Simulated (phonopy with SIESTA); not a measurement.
# How the atoms of Sc₂C vibrate

A single layer of Sc₂C with a hexagonal cell, 2.4 Å from its lowest to its highest nuclei, a = 3.238 Å in the plane. The arrows show how the atoms move in three of the vibrations at the zone centre; half a period later all arrows turn round. Modes computed with LDA in SIESTA and phonopy from the forces in 1 × 1 × 1 supercells with displaced atoms (12 × 12 × 1 k-points for the unit cell).

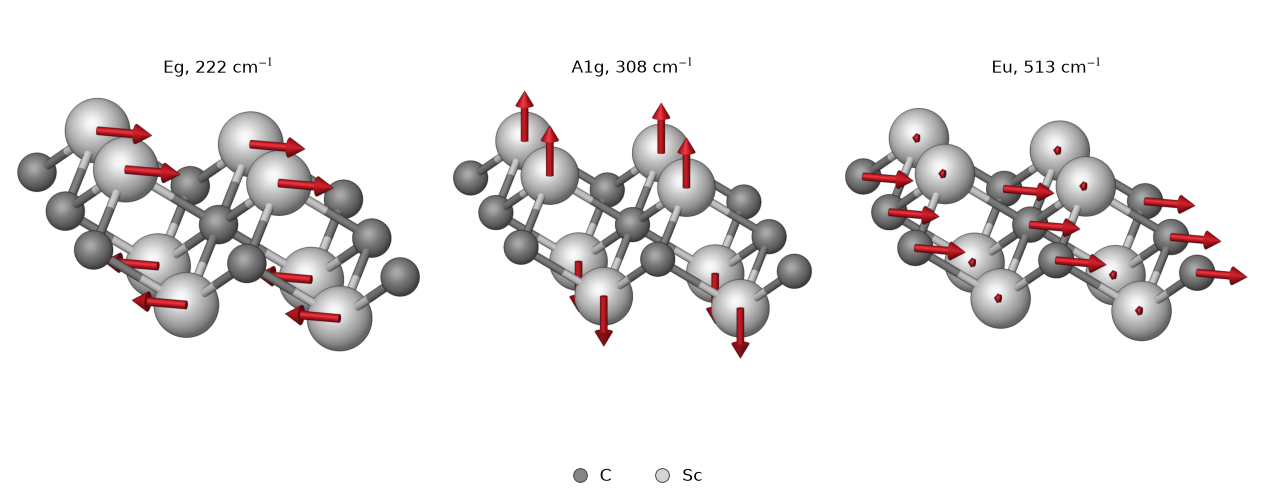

The Eg mode at 222 cm⁻¹ is twofold, so the motion can also point elsewhere; in it the C atom stays at rest and the Sc atoms move. The A1g mode at 308 cm⁻¹: the C atom stays at rest and the Sc atoms move. The Eu mode at 513 cm⁻¹ is twofold, so the motion can also point elsewhere; in it C has 88 % of the kinetic energy.

Run time: 75 s on 2 threads of Arm Neoverse V1, shared host (SIESTA, forces on displaced supercells, LDA, Sc2C, 3 atoms, k-mesh 12×12×1, basis DZP, supercell 1×1×1).
